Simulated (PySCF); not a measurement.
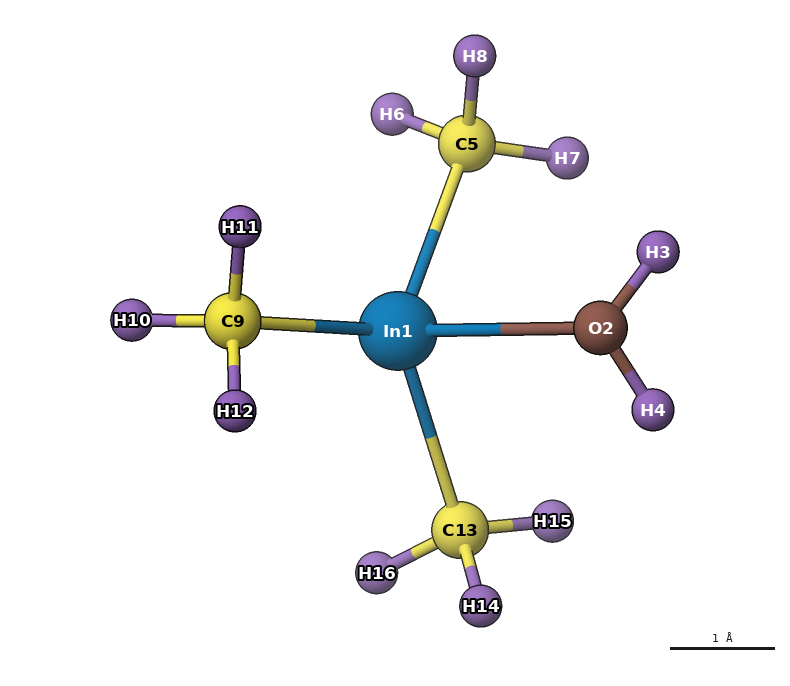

The computed structure is the end point of a PBE0-D3(BJ)/def2-SVP optimisation. No frequency run is at hand to confirm it as a minimum.

Give the bond lengths.

| bond | length (Å) |
| --- | --- |
| In1–O2 | 2.453 |
| In1–C5 | 2.186 |
| In1–C9 | 2.173 |
| In1–C13 | 2.187 |
| O2–H3 | 0.965 |
| O2–H4 | 0.965 |
| C5–H6 | 1.102 |
| C5–H7 | 1.102 |
| C5–H8 | 1.102 |
| C9–H10 | 1.102 |
| C9–H11 | 1.100 |
| C9–H12 | 1.100 |
| C13–H14 | 1.102 |
| C13–H15 | 1.101 |
| C13–H16 | 1.102 |

The PBE0-D3(BJ)/def2-SVP geometry optimisation behind this (16 atoms in its input) took 2.7 min of wall time on one thread of Arm Neoverse V2, with a peak memory of 0.57 GiB. The host was shared with other jobs.
